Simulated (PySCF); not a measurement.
```xyz
14

C    -1.5961   -0.1781    1.1188
C    -0.7087   -0.0191    0.1494
Si    0.8761   -1.0241   -0.0653
N     2.1803    0.0134    0.3066
F     0.8628   -2.1286    1.1046
C    -0.9296    1.0070   -0.9074
F    -2.0397    1.7422   -0.7600
F    -1.0071    0.4528   -2.1358
F     0.0927    1.8892   -0.9806
H    -2.4929    0.4177    1.1947
H    -1.4397   -0.9255    1.8765
H     0.8528   -1.7907   -1.3023
H     2.2603    0.9170   -0.1296
H     3.0880   -0.3737    0.5082
```

Geometry: GFN2-xTB.

All numbers below come from PBE0/pcSseg-1, SCF density, gas phase, non-relativistic (PySCF).

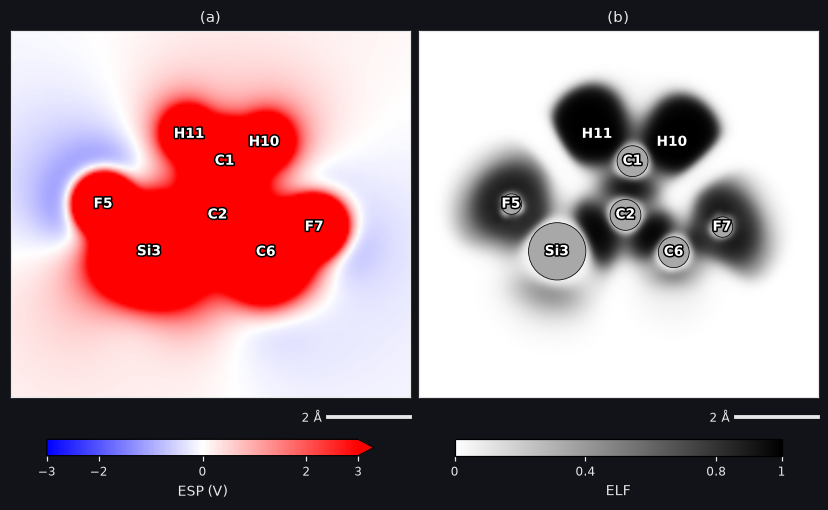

C₃H₅F₄NSi. (a) molecular electrostatic potential; (b) ELF on the plane of atoms C2, C1 and H10. Grey discs cover the atomic cores in the ELF map.

### What do the fields say about this system?

The section cuts through C, Si, F and H sites. C–C (1.32 Å): the ELF peaks at about 0.90 between the atoms: a multiple bond. C–F (1.34 Å): the ELF peaks at about 0.85 between the atoms: a shared but strongly polarised pair. Si–F (1.61 Å): the ELF peaks at about 0.85 in the valence shell of F, 0.5 Å from its nucleus, and is about 0.50 at the midpoint. C–Si (1.89 Å): the ELF peaks at about 1 between the atoms: a shared electron pair. C–C (1.49 Å): the ELF peaks at about 0.95 between the atoms (a covalent bond). The ELF also peaks beside F7 and F5, away from the bonds: lone-pair regions. Outside the dense part of the molecule the potential is most negative (−1.1 V) near F5.

Timing: the PBE0/pcSseg-1 NMR shielding run behind this (14 atoms in its input) needed 66 s of wall time on one thread of Arm Neoverse N1, with a peak memory of 0.83 GiB. The host was shared with other jobs.
